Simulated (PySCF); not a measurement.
## Electronic structure of C5H9AlFN in real space

Input file:

```
{"job": {"kind": "uv", "xc": "CAM-B3LYP", "basis": "def2-SVPD", "nstates": 8, "ntriplets": 3}, "charge": 0, "multiplicity": 1}
C     -2.526809    -1.124058     0.723486
C     -1.710596    -1.085446    -0.327518
Al    -0.667227     0.548412    -0.791921
C     -1.148509     2.355516    -0.107976
F      0.146044     0.430127    -2.249766
N      1.009881     0.122938     0.328022
C      2.019195    -0.408372     0.210835
C      3.274662    -1.067354     0.076573
H     -3.121883    -1.990448     0.991921
H     -2.640548    -0.270125     1.374553
H     -1.667858    -1.998673    -0.927597
H     -1.894563     2.861507    -0.728063
H     -1.567518     2.314270     0.899406
H     -0.290895     3.033893    -0.059480
H      3.252934    -2.014145     0.615233
H      3.456004    -1.257422    -0.981388
H      4.070688    -0.438588     0.474180
```

Command:

```sh
OMP_NUM_THREADS=1 python probes_run.py task.json out
```

Geometry: GFN2-xTB.

These are results of CAM-B3LYP/def2-SVPD, SCF density, gas phase in PySCF, not measurements.

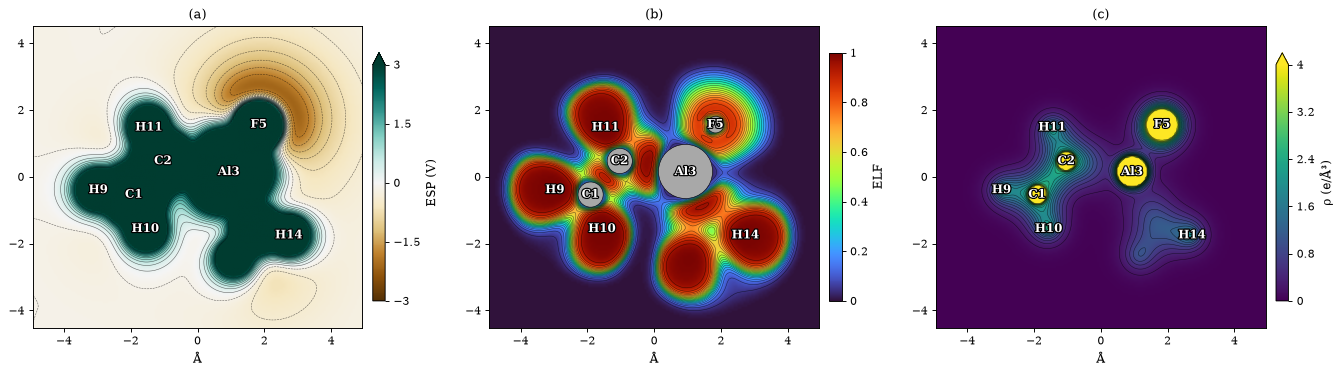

Figure 1. (a) molecular electrostatic potential; (b) ELF; (c) total electron density on the plane of atoms Al3, C2 and H11. Grey discs cover the atomic cores in the ELF map.

What do the fields say about this system?

The section cuts through C, Al, F and H sites. C–C (1.33 Å): the density is about 2.3 e/Å³ at the midpoint; the ELF peaks at about 0.95 between the atoms (a short, multiple covalent bond). Al–F (1.67 Å): ρ at the midpoint is about 0.77 e/Å³; the ELF peaks at about 0.85 in the valence shell of F, 0.5 Å from its nucleus, and is about 0.25 at the midpoint. C–Al (1.99 Å): ρ is about 0.7 e/Å³ halfway; the ELF peaks at about 1 between the atoms, as expected for a polar covalent bond. C–H (1.08 Å): the density is about 2 e/Å³ at the midpoint; the ELF climbs to about 1 towards the hydrogen, as it does in any bond to H (an ordinary covalent bond to hydrogen). The ELF also peaks beside F5, away from the bonds: lone-pair regions. In this plane, outside the dense part of the molecule, the potential is most negative (−2.1 V) near F5.

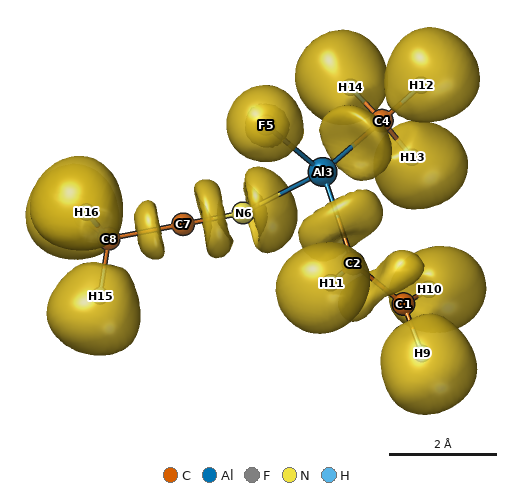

Figure 2. Isosurface of the ELF at 0.8 (yellow), seen at an oblique angle. Core shells and regions of very low density are left out.

Where are the electrons localised?

The surface consists of two regions between bonded Al–C atoms (shared pairs), two regions between bonded C–C atoms (shared pairs), one region between bonded C–N atoms (shared pairs), nine regions around hydrogen nuclei, one region wrapped around F (its valence shell) and one region wrapped around N (its valence shell).


C–N (1.15 Å): the ELF peaks at about 0.85 between the atoms (a short, multiple covalent bond).

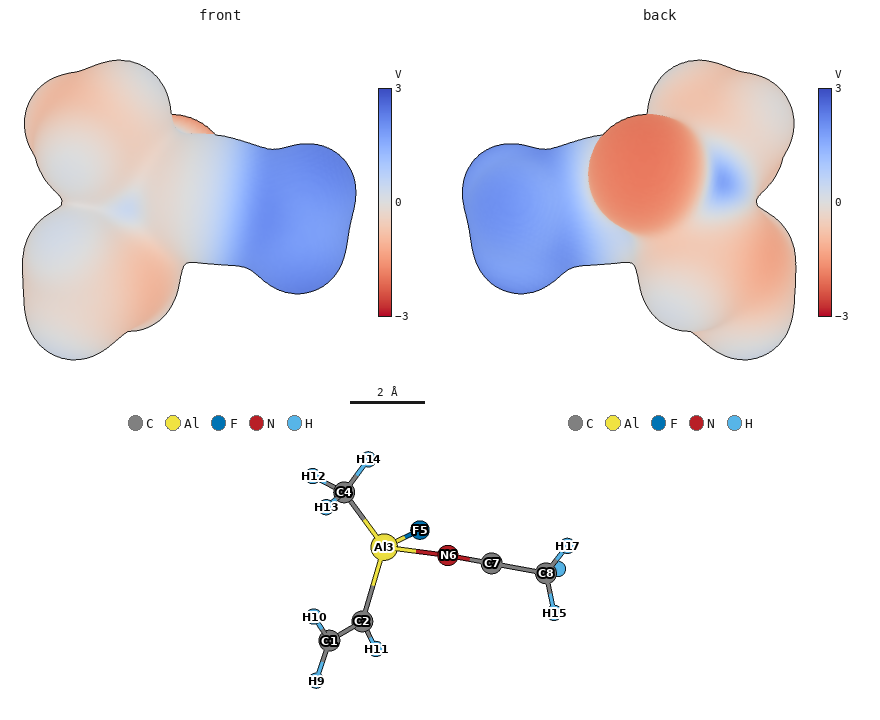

Figure 3. The electrostatic potential painted on the density surface at 0.002 e/bohr³, seen from the front and from behind; the colour scale runs from red (negative) to blue (positive). The bare structure is drawn below in the same view.

Which sites attract a positive test charge, and which a negative one?

A positive charge is drawn to the negative regions and a negative charge to the positive ones. The most negative region (about −1.9 V) lies over F5, the most positive (about +2.1 V) over H15 and H17.

What dipole moment does the calculation give?

Its dipole moment is 7.20 D.

Run time: the TDDFT CAM-B3LYP/def2-SVPD run behind this (17 atoms in its input) took 2.7 min of wall time on one thread of Intel Xeon at 2.5 GHz, with a peak memory of 1.1 GiB. The host was shared, so the time is rough.
